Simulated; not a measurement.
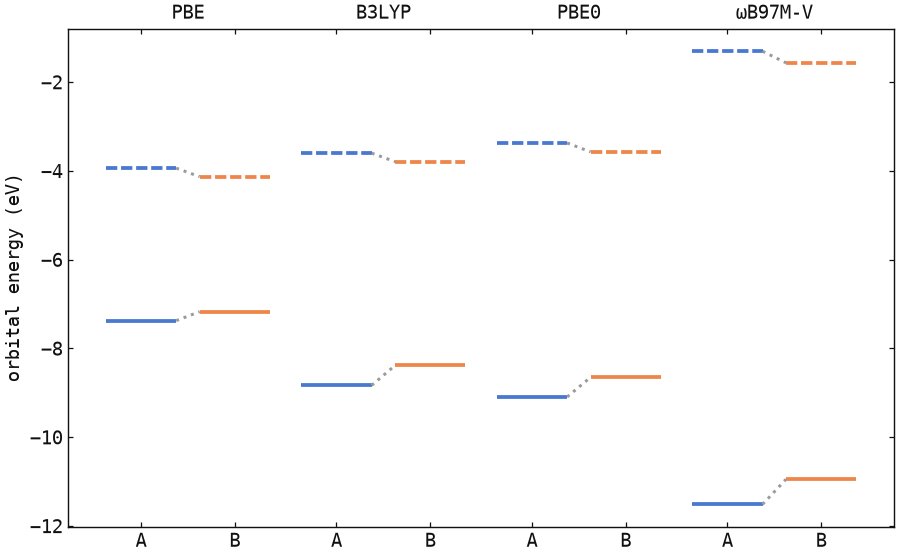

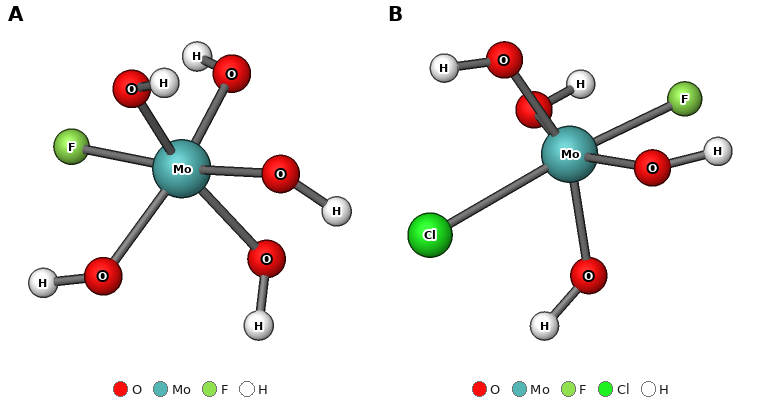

One change: A, MoH₅O₅F (SMILES [OH][Mo]([OH])([OH])([OH])([OH])[F]), becomes B, MoH₄O₄ClF (SMILES [OH][Mo]([OH])([OH])([OH])([F])[Cl]). OH on Mo is replaced by Cl. HOMO (solid) and LUMO (dashed) computed in def2-TZVPP at PBE0-D4/def2-TZVP geometries, both minima by their frequencies, gas phase.

> What does the change do to HOMO and LUMO?

PBE: the HOMO rises by 0.20 eV, the LUMO falls by 0.19 eV, and the separation goes from 3.44 to 3.04 eV. B3LYP: the HOMO rises by 0.45 eV, the LUMO falls by 0.19 eV, and the separation goes from 5.23 to 4.59 eV. PBE0: the HOMO rises by 0.44 eV, the LUMO falls by 0.20 eV, and the separation goes from 5.72 to 5.08 eV. ωB97M-V: the HOMO rises by 0.57 eV, the LUMO falls by 0.26 eV, and the separation goes from 10.21 to 9.38 eV.

> Do the functionals agree on the effect?

They agree on the direction for both levels; the HOMO shift lies between 0.20 and 0.57 eV and the LUMO shift between −0.26 and −0.19 eV, while the separations themselves differ by up to 6.8 eV between functionals.

Known limits of this run: core potentials past krypton.
